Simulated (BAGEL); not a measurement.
# One shape, several levels: C2H3Cl2Si (SMILES [H]/[C]=C/[SiH](Cl)Cl)

Aim: a comparison of 3 runs (UHF/STO-3G, UHF/3-21G, UHF/6-31G*) of C2H3Cl2Si. 

The calculation is run with BAGEL 1.2.2.

1 further run of the same task is left out (it didn't finish).

**1. The structure to begin with**

C2H3Cl2Si: 8 atoms, total charge 0, spin state doublet. SMILES: `[H]/[C]=C/[SiH](Cl)Cl`. One bond was lengthened or shortened from a relaxed shape.

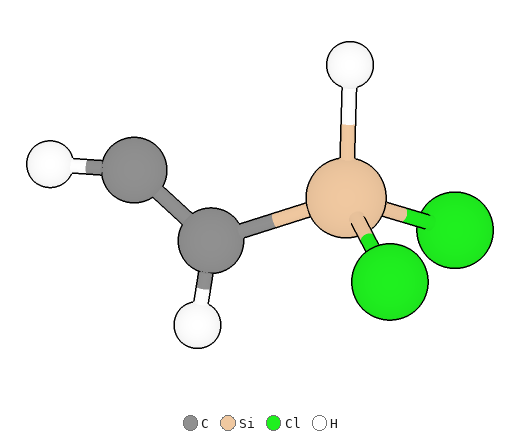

The structure, seen from a chosen angle (carbon grey, silicon light orange, chlorine green, hydrogen white).

**2. A single-point energy at UHF/STO-3G (density fitting with cc-pvqz-jkfit) (run 1)**

Contents of input.json:

```json
{ "bagel" : [

{
  "title" : "molecule",
  "basis" : "sto-3g",
  "df_basis" : "cc-pvqz-jkfit",
  "angstrom" : "true",
  "geometry" : [
    { "atom" : "C", "xyz" : [   -0.470334,    1.417614,    0.836268 ] },
    { "atom" : "C", "xyz" : [   -0.196734,    0.146914,    0.914868 ] },
    { "atom" : "Si", "xyz" : [    0.298466,   -0.767986,   -0.614132 ] },
    { "atom" : "Cl", "xyz" : [   -1.016234,   -2.298786,   -0.953932 ] },
    { "atom" : "Cl", "xyz" : [    2.160966,   -1.575686,   -0.357632 ] },
    { "atom" : "H", "xyz" : [   -0.775634,    2.244214,    1.462568 ] },
    { "atom" : "H", "xyz" : [   -0.252734,   -0.394286,    1.865968 ] },
    { "atom" : "H", "xyz" : [    0.322500,    0.245600,   -1.971100 ] }
  ]
},
{
  "title" : "uhf",
  "nopen" : 1
},
{
  "title" : "print",
  "file" : "orbitals.molden",
  "orbitals" : "true"
}

]}
```

Command:

```console
BAGEL_NUM_THREADS=1 BAGEL input.json > input.out
```

Log:

```text
* using 1 threads per process

  ===============================================================
  ===============================================================

  *** Geometry ***

  { "atom" : "C", "xyz" : [     -0.888802,      2.678902,      1.580317 ] },
  { "atom" : "C", "xyz" : [     -0.371773,      0.277627,      1.728850 ] },
  { "atom" : "Si", "xyz" : [      0.564019,     -1.451283,     -1.160541 ] },
[... 4 lines of this table left out ...]
  { "atom" : "H", "xyz" : [      0.609437,      0.464117,     -3.724839 ] },

  Number of auxiliary basis functions:      809

  Since a DF basis is specified, we compute 2- and 3-index integrals:
    o Being stored without compression. Storage requirement is 0.010 GB

  Number of basis functions:       40
  Number of electrons      :       63

    * METHOD: MOLECULE                             0.75

  *** Open-shell HF ***

  === Nuclear Repulsion ===
   319.0968720362

      * DIIS with orbital gradients will be used.

  === UHF iteration (sto-3g) ===
      0      -1271.19385057          0.02130945           0.19
      1      -1271.28932993          0.00692158           0.19
      2      -1271.29792706          0.00332321           0.19
[... 34 lines of this table left out ...]
     37      -1271.31183476          0.00000001           0.18
    * SCF iteration converged.

    * S^2 (UHF) is 1.0899

    * Permanent dipole moment:
           (    0.352220,    -1.318349,    -0.278521) a.u.

    * METHOD: UHF                                  7.29

    * METHOD: PRINT                                0.01

  ===============================================================
```

It took 8.7 s on 1 thread of AMD EPYC 7R43 (Zen 3), shared host; peak memory 0.1 GiB.

**3. A single-point energy at UHF/3-21G (density fitting with cc-pvqz-jkfit) (run 2)**

Contents of job.json:

```json
{ "bagel": [

{
  "title": "molecule",
  "basis": "3-21g",
  "df_basis": "cc-pvqz-jkfit",
  "angstrom": true,
  "geometry": [
    { "atom": "C", "xyz": [   -0.470334,    1.417614,    0.836268 ] },
    { "atom": "C", "xyz": [   -0.196734,    0.146914,    0.914868 ] },
    { "atom": "Si", "xyz": [    0.298466,   -0.767986,   -0.614132 ] },
    { "atom": "Cl", "xyz": [   -1.016234,   -2.298786,   -0.953932 ] },
    { "atom": "Cl", "xyz": [    2.160966,   -1.575686,   -0.357632 ] },
    { "atom": "H", "xyz": [   -0.775634,    2.244214,    1.462568 ] },
    { "atom": "H", "xyz": [   -0.252734,   -0.394286,    1.865968 ] },
    { "atom": "H", "xyz": [    0.322500,    0.245600,   -1.971100 ] }
  ]
},
{
  "title": "uhf",
  "nopen": 1
},
{
  "title": "print",
  "file": "orbitals.molden",
  "orbitals": true
}

]}
```

Command:

```console
BAGEL_NUM_THREADS=1 BAGEL job.json > job.out
```

Log:

```text
* using 1 threads per process

  ===============================================================
  ===============================================================

  *** Geometry ***

  { "atom" : "C", "xyz" : [     -0.888802,      2.678902,      1.580317 ] },
  { "atom" : "C", "xyz" : [     -0.371773,      0.277627,      1.728850 ] },
  { "atom" : "Si", "xyz" : [      0.564019,     -1.451283,     -1.160541 ] },
[... 4 lines of this table left out ...]
  { "atom" : "H", "xyz" : [      0.609437,      0.464117,     -3.724839 ] },

  Number of auxiliary basis functions:      809

  Since a DF basis is specified, we compute 2- and 3-index integrals:
    o Being stored without compression. Storage requirement is 0.026 GB

  Number of basis functions:       63
  Number of electrons      :       63

    * METHOD: MOLECULE                             0.77

  *** Open-shell HF ***

  === Nuclear Repulsion ===
   319.0968720362

      * DIIS with orbital gradients will be used.

  === UHF iteration (3-21g) ===
      0      -1278.92575284          0.02304237           0.35
      1      -1279.01839657          0.00783047           0.32
      2      -1279.03036831          0.00313723           0.34
[... 18 lines of this table left out ...]
     21      -1279.03817582          0.00000001           0.32
    * SCF iteration converged.

    * S^2 (UHF) is 0.9537

    * Permanent dipole moment:
           (    0.415507,    -1.295338,    -0.643735) a.u.

    * METHOD: UHF                                  7.57

    * METHOD: PRINT                                0.02

  ===============================================================
```

Wall time 9 s (1 thread of AMD EPYC 7R43 (Zen 3), shared host); peak memory 0.14 GiB.

**4. The energy at UHF/6-31G(d) (density fitting with cc-pvqz-jkfit, spherical functions) (run 3)**

Contents of calc.json:

```json
{ "bagel": [

{
  "title": "molecule",
  "basis": "6-31gs.json",
  "df_basis": "cc-pvqz-jkfit",
  "angstrom": true,
  "geometry": [
    { "atom": "C", "xyz": [   -0.470334,    1.417614,    0.836268 ] },
    { "atom": "C", "xyz": [   -0.196734,    0.146914,    0.914868 ] },
    { "atom": "Si", "xyz": [    0.298466,   -0.767986,   -0.614132 ] },
    { "atom": "Cl", "xyz": [   -1.016234,   -2.298786,   -0.953932 ] },
    { "atom": "Cl", "xyz": [    2.160966,   -1.575686,   -0.357632 ] },
    { "atom": "H", "xyz": [   -0.775634,    2.244214,    1.462568 ] },
    { "atom": "H", "xyz": [   -0.252734,   -0.394286,    1.865968 ] },
    { "atom": "H", "xyz": [    0.322500,    0.245600,   -1.971100 ] }
  ]
},
{ "title": "uhf", "nopen": 1 },
{ "title": "print", "file": "orbitals.molden", "orbitals": true }

]}
```

The basis set 6-31G* is read from a file made from the Basis Set Exchange's data (not shown).

Command:

```console
BAGEL_NUM_THREADS=1 BAGEL calc.json > calc.out
```

Log:

```text
* using 1 threads per process

  ===============================================================
  ===============================================================

  *** Geometry ***

  { "atom" : "C", "xyz" : [     -0.888802,      2.678902,      1.580317 ] },
  { "atom" : "C", "xyz" : [     -0.371773,      0.277627,      1.728850 ] },
  { "atom" : "Si", "xyz" : [      0.564019,     -1.451283,     -1.160541 ] },
[... 4 lines of this table left out ...]
  { "atom" : "H", "xyz" : [      0.609437,      0.464117,     -3.724839 ] },

  Number of auxiliary basis functions:      809

  Since a DF basis is specified, we compute 2- and 3-index integrals:
    o Being stored without compression. Storage requirement is 0.050 GB

  Number of basis functions:       88
  Number of electrons      :       63

    * METHOD: MOLECULE                             1.12

  *** Open-shell HF ***

  === Nuclear Repulsion ===
   319.0968720362

      * DIIS with orbital gradients will be used.

  === UHF iteration (6-31gs.json) ===
      0      -1285.23685471          0.02231953           0.60
      1      -1285.34466273          0.00937728           0.53
      2      -1285.36252397          0.00433551           0.50
[... 18 lines of this table left out ...]
     21      -1285.37162115          0.00000001           0.49
    * SCF iteration converged.

    * S^2 (UHF) is 0.9357

    * Permanent dipole moment:
           (    0.321672,    -0.895706,    -0.628338) a.u.

    * METHOD: UHF                                 11.40

    * METHOD: PRINT                                0.04

  ===============================================================
```

Run time: 14 s. Hardware: 1 thread of AMD EPYC 7R43 (Zen 3), shared host; peak memory 0.2 GiB.

**5. Overview of the runs**

```
run                                                                 level   energy (Eh)  dipole moment (D)   ⟨S²⟩  wall time
  1                       UHF/STO-3G (density fitting with cc-pvqz-jkfit)  -1271.311835               3.54  1.090      8.7 s
  2                        UHF/3-21G (density fitting with cc-pvqz-jkfit)  -1279.038176               3.83  0.954        9 s
  3  UHF/6-31G* (density fitting with cc-pvqz-jkfit, spherical functions)  -1285.371621               2.90  0.936       14 s
```

**6. Outcome**

| quantity | value |
| --- | --- |
| run 3: total energy | -1285.37162 Eh |
| run 3: dipole moment | 2.90 D |
| run 3: ⟨S²⟩ | 0.936 |

What this shows: The dipole moment (its size) runs from 2.90 D (UHF/6-31G*) to 3.83 D (UHF/3-21G). In run 1 the basis is minimal, so the values are rough. Spin contamination of the reference: run 1 ⟨S²⟩ = 1.09, run 2 ⟨S²⟩ = 0.95, run 3 ⟨S²⟩ = 0.94. All runs together took 31 s, the longest 14 s.
